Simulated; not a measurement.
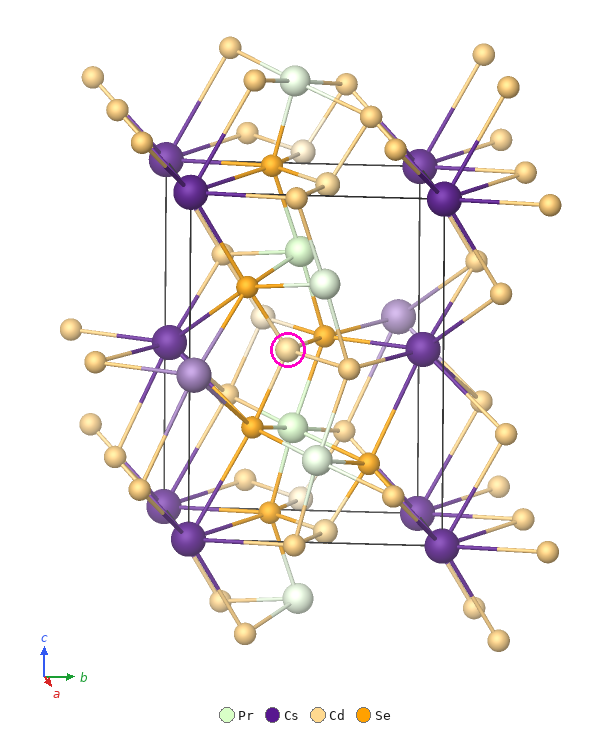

A ball-and-stick picture of a crystal structure, seen slightly off an axis. The frame is the simulation cell; atoms at its boundary are shown with their periodic copies. The bonded neighbours beyond the faces are included, in fainter colours.

Lattice: a = 4.220 Å, b = 7.970 Å, c = 11.325 Å, α = 89.99°, β = 87.96°, γ = 75.23°.

Counted as bonded: Cd–Se up to 3.21 Å, Cs–Se up to 4.59 Å, Pr–Se up to 3.67 Å (cut-off distances).

**Which compound is drawn?**

Cs$_{2}$Pr$_{2}$Cd$_{2}$Se$_{5}$. The cell holds 2 Cs, 2 Pr, 2 Cd, 5 Se, counting shared atoms by their share.

**Describe the circled atom and its bonds.**

It is a cadmium atom, bonded to four Se in a distorted tetrahedral arrangement at about 2.5 to 2.7 Å.

**How do the bonded atoms link up through the crystal?**

With all bonds counted the structure is a three-dimensional framework. Leaving out the bonds to Cs, what remains is Pr2Cd2Se5 layers parallel to (010).

Shown is a known structure type with a point defect put in, with the atoms shaken, as it stood before any relaxation. It was run through an electronic-structure code as a DFT input.

At this level of theory the cell isn't at rest (compressed, at 5 GPa), so its distances can differ from those at equilibrium, the more so the softer the solid.

The run behind this (11 atoms in its input) needed 7.1 min of wall time on 2 threads (processor not recorded). The program was a development build.
